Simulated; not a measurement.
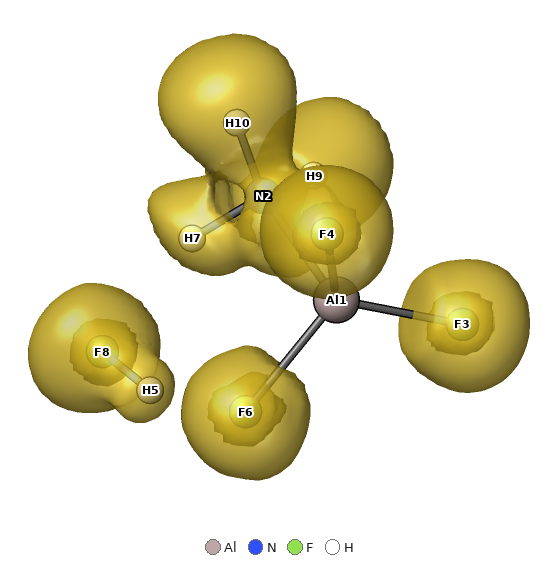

*AlF3H3N···HF. Isosurface of the ELF at 0.75 (yellow), seen at a tilt. Only the valence region is drawn (cores and ρ < 0.01 e/Å³ removed).*

Theory: RKS PBE-D4/def2-SVP.

Input file:

```
crystal:
  periodic: [false, false, false]
  atoms:
    - { symbol: Al, position_ang: [-1.54445, 0.608751, -0.954064] }
    - { symbol: "N", position_ang: [0.758744, -1.309904, 0.130383] }
    - { symbol: F, position_ang: [-1.189361, 0.507236, -2.572368] }
    - { symbol: F, position_ang: [-2.849865, -0.173795, -0.291808] }
    - { symbol: H, position_ang: [0.917599, 1.694081, 1.232303] }
    - { symbol: F, position_ang: [-0.824396, 1.901613, -0.045705] }
    - { symbol: H, position_ang: [1.295208, -0.702827, 0.757912] }
    - { symbol: F, position_ang: [1.61698, 1.259715, 1.640482] }
    - { symbol: H, position_ang: [1.403875, -1.679462, -0.576693] }
    - { symbol: H, position_ang: [0.415566, -2.105308, 0.679658] }
basis:
  gaussian: { orbitals: def2-SVP }
hamiltonian:
  xc: pbe
  dispersion: d4
relax:
  f_tol: 0.03
  max_steps: 50
output:
  orbitals: {}
```

Run with:

```sh
dft run input.yaml --threads 2 --pin off --max-ram 3072MiB --backend cpu --events-out ev --progress --plain --runs-dir out
```

The fields are those of the run's last geometry, not of the input's.

What do the ELF domains correspond to?

Answer. At this value the surface marks out three regions wrapped around F (the valence shell of each), one joined region spread over several atoms (F, H), in which their bonds and any lone pairs are merged and one joined region spread over several atoms (H, N), in which their bonds and any lone pairs are merged.

Values along some short contacts:
F6···H5 (1.51 Å): the ELF dips to about 0.20 between them; a closed-shell contact with the geometry of a hydrogen bond. Al–F (1.68 Å): the ELF peaks at about 0.85 in the valence shell of F, 0.6 Å from its nucleus, and is about 0.20 at the midpoint.

The PBE-D4/def2-SVP relaxation behind this (10 atoms in its input) took 15 s on 2 threads of Intel Xeon Platinum 8375C (Ice Lake), with a peak memory of 0.17 GiB. The host was shared with other jobs. The program was a development build.
